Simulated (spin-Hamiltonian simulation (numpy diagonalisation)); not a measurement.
# A phosphorus-centred radical: spin levels against field

Levels of a spin Hamiltonian for a phosphorus-centred radical with the field along y. Spin S = 1/2; g = 1.9990; A⊥(³¹P) = 345 MHz and A∥(³¹P) = 908 MHz.

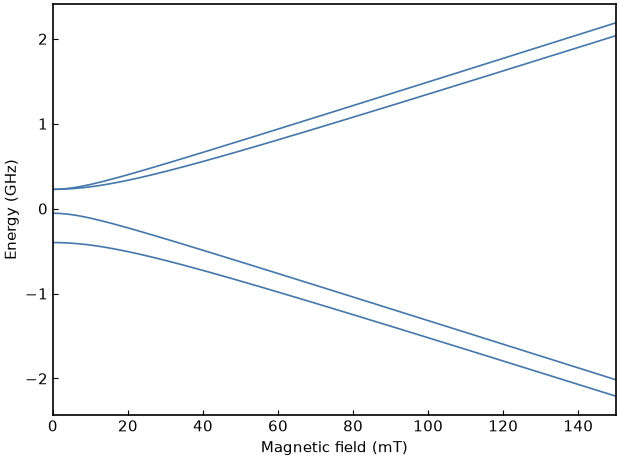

The diagram has 4 levels: 2S + 1 = 2 for the electron spin times 2I + 1 = 2 for the ³¹P nucleus. At zero field they fall into three groups between 0 and 626 MHz above the lowest. The splitting comes from the hyperfine coupling alone. Towards strong fields the slopes approach ±g μ_B/2h = ±14.0 GHz/T.

Unless a measurement is named, the values are calculated.
